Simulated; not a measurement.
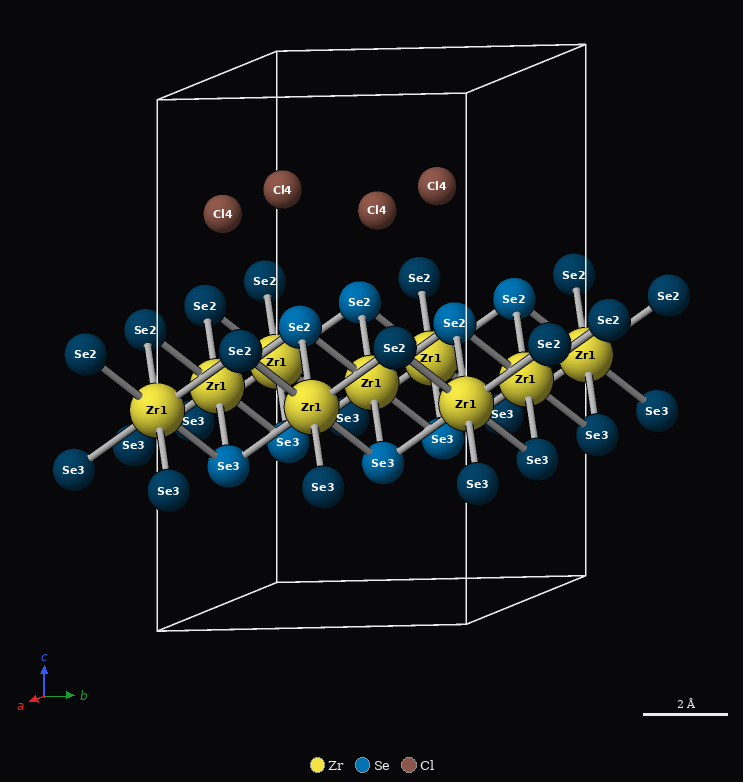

Fig. 1: The structure (ball-and-stick view of the 2 × 2 repeat of the cell, with the vacuum cut short, seen slightly off an axis; neighbours outside the cell are drawn fainter; atoms are numbered from 1 in the order of the input). An atom can appear more than once, as a periodic image.

Run report: ZrSe$_{2}$Cl, single-point calculation

The run: single-point calculation of ZrSe$_{2}$Cl (slab, 4 atoms in the cell). Method and program: DFT PBE+D3(BJ), scalar-relativistic, plane waves, PAW, PAW set soft_1, spin-polarised.

Figures and captions count atoms from 1; the log counts them from 0 in places.

## Output
```
Engine: dft, x86_64-unknown-linux-gnu
Pseudopotentials: kind: paw
Pseudopotential: Zr, paw, valence charge 12, recommended cutoff 420 eV (normal), [file]
Pseudopotential: Se, paw, valence charge 16, recommended cutoff 420 eV (normal), [file]
Pseudopotential: Cl, paw, valence charge 7, recommended cutoff 420 eV (normal), [file]
Functional definition: PBE
  parameter kappa = 0.804
  parameter beta = 0.06672455060314922
  exchange = pbe_x(kappa = kappa, mu = beta*pi^2/3)
  correlation = pbe_c(beta = beta)
Crystal: 4 atoms, lattice volume = 247.683 Å³
Basis set: ecut = 420 eV, 4879 PW (Γ), exchange–correlation on 54×54×288 points (8 copies of the dense FFT grid, shifted against one another)
Bands: 32, of which v1, the nominal top of the filled ones, is band 26 counted from 1 (25 counted from 0)
Symmetry: 2 space group operations
k-points: 25 of 81 (time reversal used)
Non-local potential: Zr, projectors of the file, l = 0: 3, l = 1: 2, l = 2: 2, l = 3: 1
Non-local potential: Se, projectors of the file, l = 0: 2, l = 1: 2, l = 2: 3, l = 3: 1
Non-local potential: Cl, projectors of the file, l = 0: 2, l = 1: 2, l = 2: 1
PAW form: soft (Blöchl's): semilocal exchange-correlation on the pseudo side does not see the compensation charge
PAW one-centre angular grid: Zr, 590 points (default); XC on 64 Gauss nodes
PAW one-centre angular grid: Se, 590 points (default); XC on 64 Gauss nodes
PAW one-centre angular grid: Cl, 110 points (default); XC on 64 Gauss nodes
Starting moments: Σ|m| = 1 μB on 1 of 4 sites
Initial wavefunctions: pseudopotential atomic-orbital guess
Functional: x = pbe(κ = 0.804, μ = 0.2195149727645171), c = pbe(β = 0.06672455060314922)
SCF iter   1: F=—  HF=-16205.967568 eV  |F-HF|=—  |Δ(HF+E_count)|=         —  Δρ=1.12e-2 (↑9.83e-3 ↓1.12e-2)  dr2=2.12e0  dr2_m=2.52e-2  M=0.755 μB ∫|m|=0.762 μB  β_m=1.00  ethr=3.10e-3  p=0.000 e·Å  D=3.19e-6 V/Å  ΔV_dip=-0.00 eV  dr2_dipole=5.02e-1  V_vac-E_F(+/−)=7.36/7.36 eV  ⟨swp⟩=8.4  Hψ=7534  notcnv=0
Mixer restart at iter 1: flushing history
efield: sawtooth ramp at fractional position 0.8247 (placed from the atoms, in the widest stretch of the axis that holds none; the zero of the levels goes with the place), width 0.0400; the density the first Hamiltonian is built on has a dipole p = 0.000 e·Å; the dipole correction subtracts the counter field D = 3.19e-6 V/Å, which shifts the + side's vacuum level by -0.00 eV against the − side's; the planar-averaged density in the ramp window peaks in size at 6.3e-6 e/Å³
preconditioner: auto → LDOS  [metal: Δε(μ)=0.004 eV  Ē_g=8.622 eV  σ=0.050 eV  W_gap=0.04  n_scr=42 (ndim 8)  ℏωp=11.3 eV  f_vac=0.551  D(μ)=5.02/eV (n_scr^D=12)]
spin=Collinear: LDOS preconditioning applied to the charge; magnetization (m = ρ↑ − ρ↓) channel mixes plain (no charge-response kernel on spin).
SCF iter   2: F=—  HF=-16205.734337 eV  |F-HF|=—  |Δ(HF+E_count)|=   2.33e-1  Δρ=6.83e-3 (↑6.10e-3 ↓6.83e-3)  dr2=1.13e0  dr2_m=3.33e-3  M=0.647 μB ∫|m|=0.663 μB  β_m=0.51  ethr=3.10e-3  p=-0.035 e·Å  D=-2.55e-2 V/Å  ΔV_dip=0.52 eV  dr2_dipole=4.39e-1  V_vac-E_F(+/−)=7.49/6.97 eV  ⟨swp⟩=2.0  Hψ=2248  notcnv=0  defer=66
density mixer auto → msr1: a metal under ldos (density of states about μ 1.34 of a free-electron gas's, 42 screened modes)
SCF iter   3: F=—  HF=-16205.575793 eV  |F-HF|=—  |Δ(HF+E_count)|=   1.59e-1  Δρ=3.66e-3 (↑3.32e-3 ↓3.66e-3)  dr2=8.11e-2  dr2_m=2.16e-2  M=0.761 μB ∫|m|=0.781 μB  β_m=0.69  ethr=2.21e-3  p=-0.114 e·Å  D=-8.33e-2 V/Å  ΔV_dip=1.69 eV  dr2_dipole=5.22e-2  V_vac-E_F(+/−)=7.88/6.19 eV  ⟨swp⟩=2.2  Hψ=2240  notcnv=0  defer=66
SCF iter   4: F=—  HF=-16205.607894 eV  |F-HF|=—  |Δ(HF+E_count)|=   3.21e-2  Δρ=1.98e-3 (↑1.71e-3 ↓1.98e-3)  dr2=6.72e-3  dr2_m=6.51e-3  M=0.946 μB ∫|m|=0.963 μB  β_m=0.84  ethr=1.59e-4  p=-0.145 e·Å  D=-1.06e-1 V/Å  ΔV_dip=2.15 eV  dr2_dipole=7.60e-4  V_vac-E_F(+/−)=8.09/5.94 eV  ⟨swp⟩=2.0  Hψ=2747  notcnv=0  defer=66
SCF iter   5: F=—  HF=-16205.611757 eV  |F-HF|=—  |Δ(HF+E_count)|=   3.86e-3  Δρ=4.06e-4 (↑4.06e-4 ↓3.53e-4)  dr2=3.93e-3  dr2_m=8.01e-5  M=0.950 μB ∫|m|=0.977 μB  β_m=0.77  ethr=1.32e-5  p=-0.162 e·Å  D=-1.19e-1 V/Å  ΔV_dip=2.40 eV  dr2_dipole=1.01e-3  V_vac-E_F(+/−)=8.17/5.77 eV  ⟨swp⟩=2.1  Hψ=2784  notcnv=0  defer=66
SCF iter   6: F=—  HF=-16205.611474 eV  |F-HF|=—  |Δ(HF+E_count)|=   2.83e-4  Δρ=1.67e-4 (↑1.23e-4 ↓1.67e-4)  dr2=9.55e-4  dr2_m=1.08e-5  M=0.950 μB ∫|m|=0.974 μB  β_m=0.77  ethr=7.71e-6  p=-0.162 e·Å  D=-1.18e-1 V/Å  ΔV_dip=2.40 eV  dr2_dipole=2.79e-4  V_vac-E_F(+/−)=8.17/5.76 eV  ⟨swp⟩=2.0  Hψ=2657  notcnv=0  defer=66
SCF iter   7: F=—  HF=-16205.611458 eV  |F-HF|=—  |Δ(HF+E_count)|=   1.66e-5  Δρ=1.12e-4 (↑7.92e-5 ↓1.12e-4)  dr2=1.97e-4  dr2_m=1.29e-5  M=0.950 μB ∫|m|=0.974 μB  β_m=0.72  ethr=1.87e-6  p=-0.162 e·Å  D=-1.19e-1 V/Å  ΔV_dip=2.41 eV  dr2_dipole=5.82e-5  V_vac-E_F(+/−)=8.17/5.76 eV  ⟨swp⟩=1.0  Hψ=1600  notcnv=0  defer=66
SCF iter   8: F=—  HF=-16205.611459 eV  |F-HF|=—  |Δ(HF+E_count)|=   1.21e-6  Δρ=4.91e-5 (↑2.99e-5 ↓4.91e-5)  dr2=1.21e-5  dr2_m=2.81e-6  M=0.950 μB ∫|m|=0.974 μB  β_m=0.71  ethr=3.86e-7  p=-0.163 e·Å  D=-1.19e-1 V/Å  ΔV_dip=2.41 eV  dr2_dipole=8.25e-7  V_vac-E_F(+/−)=8.17/5.76 eV  ⟨swp⟩=2.0  Hψ=1955  notcnv=0  defer=66
SCF iter   9: F=—  HF=-16205.611462 eV  |F-HF|=—  |Δ(HF+E_count)|=   3.30e-6  Δρ=2.80e-5 (↑1.82e-5 ↓2.80e-5)  dr2=4.74e-6  dr2_m=9.69e-7  M=0.950 μB ∫|m|=0.974 μB  β_m=0.73  ethr=2.38e-8  p=-0.163 e·Å  D=-1.19e-1 V/Å  ΔV_dip=2.41 eV  dr2_dipole=9.36e-8  V_vac-E_F(+/−)=8.17/5.76 eV  ⟨swp⟩=2.0  Hψ=2157  notcnv=0  defer=66
SCF iter  10: F=—  HF=-16205.611463 eV  |F-HF|=—  |Δ(HF+E_count)|=   4.76e-7  Δρ=1.52e-5 (↑5.46e-6 ↓1.52e-5)  dr2=5.45e-7  dr2_m=2.16e-7  M=0.950 μB ∫|m|=0.975 μB  β_m=0.80  ethr=9.29e-9  p=-0.163 e·Å  D=-1.19e-1 V/Å  ΔV_dip=2.41 eV  dr2_dipole=4.67e-8  V_vac-E_F(+/−)=8.17/5.76 eV  ⟨swp⟩=2.0  Hψ=2071  notcnv=0  defer=66
SCF iter  11: F=—  HF=-16205.611463 eV  |F-HF|=—  |Δ(HF+E_count)|=   4.35e-7  Δρ=7.24e-6 (↑2.98e-6 ↓7.24e-6)  dr2=3.90e-7  dr2_m=4.38e-8  M=0.950 μB ∫|m|=0.975 μB  β_m=0.77  ethr=1.07e-9  p=-0.163 e·Å  D=-1.19e-1 V/Å  ΔV_dip=2.41 eV  dr2_dipole=1.09e-7  V_vac-E_F(+/−)=8.17/5.76 eV  ⟨swp⟩=2.2  Hψ=2186  notcnv=0  defer=66
SCF iter  12: F=—  HF=-16205.611463 eV  |F-HF|=—  |Δ(HF+E_count)|=   3.19e-8  Δρ=1.66e-6 (↑1.12e-6 ↓1.66e-6)  dr2=4.34e-8  dr2_m=3.25e-9  M=0.950 μB ∫|m|=0.975 μB  β_m=0.77  ethr=7.64e-10  p=-0.163 e·Å  D=-1.19e-1 V/Å  ΔV_dip=2.41 eV  dr2_dipole=1.73e-8  V_vac-E_F(+/−)=8.17/5.76 eV  ⟨swp⟩=2.2  Hψ=2051  notcnv=0  defer=66
SCF iter  13: F=-16205.611463 eV  HF=-16205.611463 eV  |F-HF|=2.89e-9  |Δ(HF+E_count)|=   2.35e-9  Δρ=7.54e-7 (↑3.56e-7 ↓7.54e-7)  dr2=1.38e-9  dr2_m=5.86e-10  M=0.950 μB ∫|m|=0.975 μB  ethr=8.51e-11  p=-0.163 e·Å  D=-1.19e-1 V/Å  ΔV_dip=2.41 eV  dr2_dipole=3.69e-11  V_vac-E_F(+/−)=8.17/5.76 eV  ⟨swp⟩=12.9  Hψ=6835  notcnv=0
SCF 1 converged in 13 iterations: F = -16205.611463 eV  dr2 = 1.38e-9
  greatest PAW one-centre occupation: 1.000 electrons in one spin orbital (limit 2), on the Se atom at site 1 (counted from 0), in its partial waves of l = 2
```

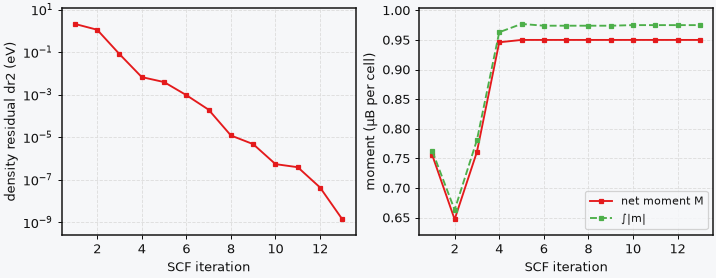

Fig. 2: Convergence of the self-consistent field: density residual dr2 and magnetic moment against the SCF iteration. The residual falls at every step. The net moment goes from 0.8 to 0.9 μB per cell.

```
SCF converged after 13 iterations
Magnetization: 0.9496 μB (25.9748 up, 25.0252 down)
Absolute magnetization: 0.9725 μB (∫|ρ↑−ρ↓|, with the PAW one-centre terms)
Spin contamination: 0.0031 ħ² per cell (⟨S²⟩ above its minimum at these occupations)
Per-site moments (μB) at R_I (Å): [(-0.003243932738687218, 1.1098702956890873), (0.05917911726689113, 1.1098702961848124), (0.04334429104832601, 1.1098702956890873), (0.7812885301825206, 1.3905789683167127)]
Free energy (F): -16205.611463 eV
Harris-Foulkes:  -16205.611463 eV  (|F-HF|=2.89e-9)
Internal energy: -16205.607228 eV  (E = F + TS)
E sigma→0 (E₀):  -16205.609345 eV
Entropy (-TS):   -0.004235 eV (-1.059 meV/atom)
Fermi energy:    -1.520833 eV
Dipole field:    D = -0.118778 V/Å  (p = -0.162581 e·Å, saw-weighted, corrected)
Work function:   Φ+ = 8.1677 eV   Φ− = 5.7580 eV
Levels:          The Fermi level and band energies are counted from a zero that moves with the ramp; work functions are not
--- Per-component energies (eV) ---
  E_band       = -1375.342233
  E_kinetic    = 686.194305
  E_local      = -34989.205166  (includes V_loc(G=0)·N_el)
  E_nonlocal   = -604.471844
  E_hartree    = 17243.634142
  E_xc         = -430.823279
  E_vxc        = -477.754277  (∫ρ·V_xc dr)
  E_paw        = -7882.291376  (= ΣΔE_a)
  E_vpaw       = -472.565409  (= ΣTr[D̂ρ^β])
  E_aug_tail   = -0.000669  (compensation charges beyond the density's cutoff)
  E_efield     = 0.009656  (sawtooth field / dipole correction)
  E_vefield    = -4.808225  (∫n·V_field dr)
  E_ewald      = 9772.376575
  E_disp       = -1.029572  (pairwise vdW)
  E_smearing   = -0.004235  (= −TS)
  E_closure    = 0.000000  (closes the sum)
  Σ components = -16205.611463   (vs F -16205.611463, Δ=0.00e0)
--- Forces (eV/Å), atoms counted from 1 ---
  atom   1  Zr    -0.04884696    -0.02820180     0.16697558
  atom   2  Se     0.01246092     0.00719431     0.00475176
  atom   3  Se     0.01564002     0.00902977    -0.06068130
  atom   4  Cl     0.02074572     0.01197755    -0.11105105
  max |Σ_I F_I| component: 5.01e-6 eV/Å
--- Band table (eV; the first three rows and the last of 50) ---
  k-point 0 ↑: bands = ["-50.5718", "-48.2149", "-48.2123", "-48.2099", "-48.1902", "-48.1896", "-48.1840", "-48.1837", "-48.1835", "-48.1825", "-48.1823", "-28.6296", "-28.5034", "-28.5033", "-14.9747", "-14.2830", "-13.4062", "-5.4232", "-3.7340", "-3.7301", "-3.1212", "-2.1644", "-2.0354", "-1.7892", "-1.2492", "-1.2206", "-0.0608", "-0.0591", "0.5384", "3.2847", "3.2889", "3.5020"]
  k-point 1 ↑: bands = ["-50.5704", "-48.2148", "-48.2122", "-48.2099", "-48.1901", "-48.1896", "-48.1840", "-48.1836", "-48.1835", "-48.1825", "-48.1823", "-28.6239", "-28.5274", "-28.5085", "-14.9404", "-14.1780", "-13.4021", "-5.2698", "-4.1264", "-3.6755", "-2.8659", "-2.4406", "-2.1371", "-2.0276", "-1.6697", "-1.6233", "-0.0117", "0.3729", "0.8285", "2.7183", "3.2098", "3.8852"]
  k-point 2 ↑: bands = ["-50.5671", "-48.2147", "-48.2120", "-48.2098", "-48.1899", "-48.1893", "-48.1838", "-48.1835", "-48.1833", "-48.1825", "-48.1822", "-28.6103", "-28.5869", "-28.5215", "-14.8545", "-13.9010", "-13.3865", "-4.9087", "-4.5539", "-3.6188", "-3.5761", "-2.8684", "-2.4909", "-2.2020", "-2.0985", "-1.7353", "-0.2631", "0.9483", "1.2486", "2.5713", "3.1882", "4.5645"]
  k-point 24 ↓: bands = ["-50.5630", "-48.2003", "-48.2002", "-48.1970", "-48.1827", "-48.1815", "-48.1770", "-48.1766", "-48.1763", "-48.1761", "-48.1738", "-28.7025", "-28.5790", "-28.5679", "-13.8776", "-13.3758", "-13.0460", "-5.6385", "-4.5256", "-3.8344", "-3.7008", "-2.9286", "-2.8928", "-2.5594", "-1.6998", "-1.5064", "-0.2665", "1.4730", "1.7485", "3.2451", "4.1241", "4.9371"]
--- Löwdin populations: 4 sites ---
  site symbol       q [e]    m [muB]
     0     Zr     11.3014    -0.0100
     1     Se     16.1467     0.0761
     2     Se     16.2800     0.0679
     3     Cl      7.1243     0.8164
  spilling = 0.002894 (of n_electrons = 51.000000)
```

## File populations.tsv
```
# site	symbol	l	j	q_up	q_dn
# orbitals = lowdin
# n_electrons = 51.000000
# spilling = 0.002894
0	Zr	0_4S	-	0.987376	0.987335
0	Zr	0_5S	-	0.266185	0.266634
0	Zr	1_4P	-	2.997586	2.996717
0	Zr	2_4D	-	1.394558	1.405019
1	Se	0_4S	-	0.909439	0.906703
1	Se	1_4P	-	2.203161	2.129838
1	Se	2_3D	-	4.998771	4.998770
2	Se	0_4S	-	0.905091	0.904938
2	Se	1_4P	-	2.270085	2.202380
2	Se	2_3D	-	4.998767	4.998764
3	Cl	0_3S	-	0.998833	0.998557
3	Cl	1_3P	-	2.971490	2.155401
```

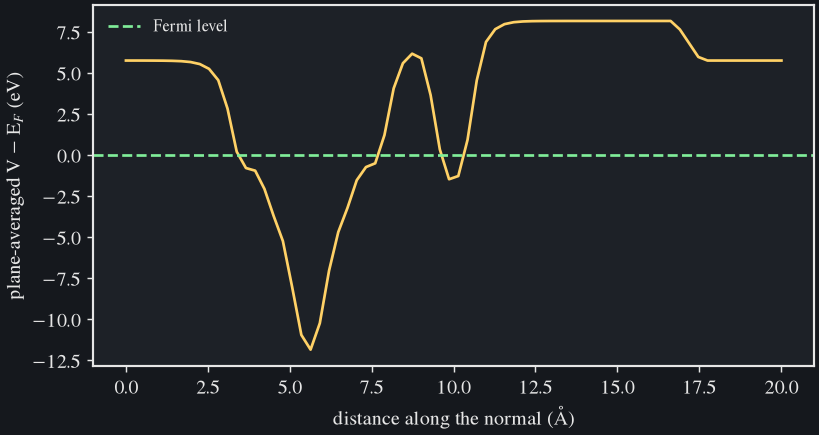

Fig. 3: Plane average of the electrostatic potential energy of an electron across the cell, from the Fermi level. The vacuum level lies 8.17 eV above the Fermi level on the upper side and 5.76 eV on the lower.

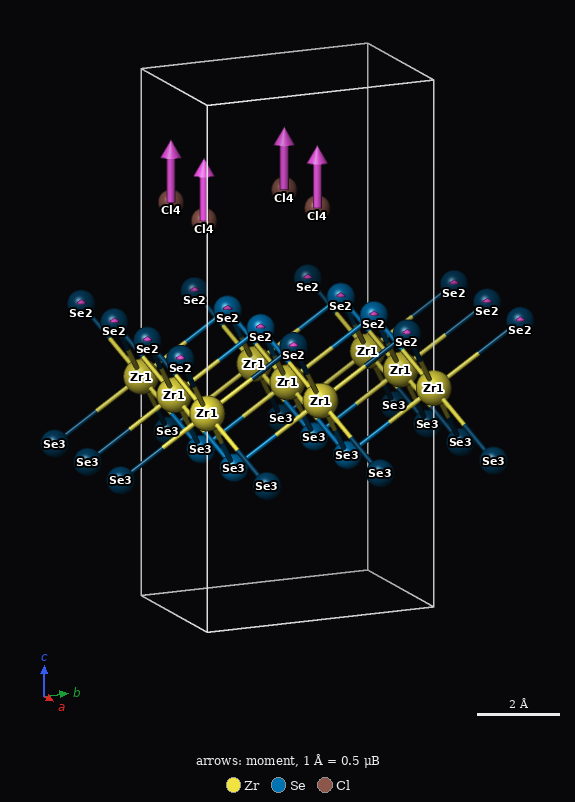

Fig. 4: Magnetic moments of the sites as pink arrows (ball-and-stick view of the 2 × 2 repeat of the cell, with the vacuum cut short, seen slightly off an axis; neighbours outside the cell are drawn fainter; atoms are numbered from 1 in the order of the input); small moments hardly show. The run is collinear, so the axis drawn is arbitrary. Site moments: Cl4 (0.78 μB); Se2 (0.06 μB). They are counted near the atoms and needn't add up to the moment of the cell.

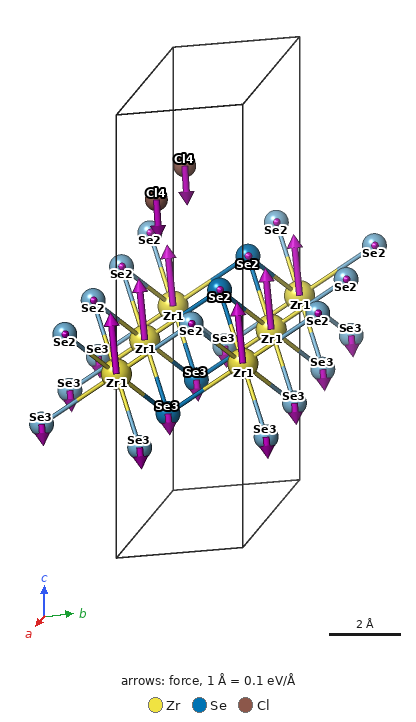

Fig. 5: Forces on the atoms as pink arrows (ball-and-stick view of the 2 × 1 repeat of the cell, with the vacuum cut short, seen slightly off an axis; neighbours outside the cell are drawn fainter; atoms are numbered from 1 in the order of the input). The largest act on Zr1 (0.18 eV/Å); Cl4 (0.11 eV/Å); Se3 (0.06 eV/Å). The geometry is not a stationary point of this energy.

The run was set up as follows.

## Input file
```yaml
crystal:
  lattice:
    - [3.7546338229, 0.0, 0.0]
    - [-1.8773169115, 3.2516082725, 0.0]
    - [0.0, 0.0, 20.2876059315]
  atoms:
    - { symbol: Zr, position: [0.0, 0.0, 0.275725139] }
    - { symbol: Se, position: [0.3333333333, 0.6666666667, 0.3542855651] }
    - { symbol: Se, position: [0.6666666667, 0.3333333333, 0.197164713] }
    - { symbol: Cl, position: [0.3333333333, 1.1666666667, 0.4923008641], spin: 1.0 }
basis:
  ecutwfc: 420
kpoints:
  mp_grid: { grid: [9, 9, 1] }
hamiltonian:
  xc: pbe
  pseudopotentials: { kind: paw, paw: { folder: soft_1 } }
  dispersion: d3bj
scf:
  occupations: { method: gaussian, width: 0.05 }
output:
  forces: true
  eigenvalues: true
  populations: true
magnetization:
  spin_polarized: true
efield:
  axis: 3
  dipole_correction: true
  ramp_width: 0.04
```

Launched with:
```bash
dft run input.yaml --threads 1 --pin off --max-ram 3072MiB --backend cpu --events-out ev --progress --plain --runs-dir out
```

## Results in brief

| quantity | value |
| --- | --- |
| outcome | converged |
| electrons treated | 51 |
| free energy | −16205.6115 eV |
| work function, top face | 8.17 eV |
| work function, bottom face | 5.76 eV |
| Fermi energy | −1.521 eV |
| gap on the k-point mesh | none (metallic) |
| net moment of the cell | 0.95 μB |
| integrated absolute moment | 0.97 μB |
| work function (upper face) | 8.17 eV |
| largest force (length of the vector) | 0.176 eV/Å |
| hardware | 1 thread of Intel Xeon @ 2.50GHz (Skylake/Cascade Lake), 32 GiB of memory available, shared host |
| wall time | 73 s |
| peak memory | 0.66 GiB |
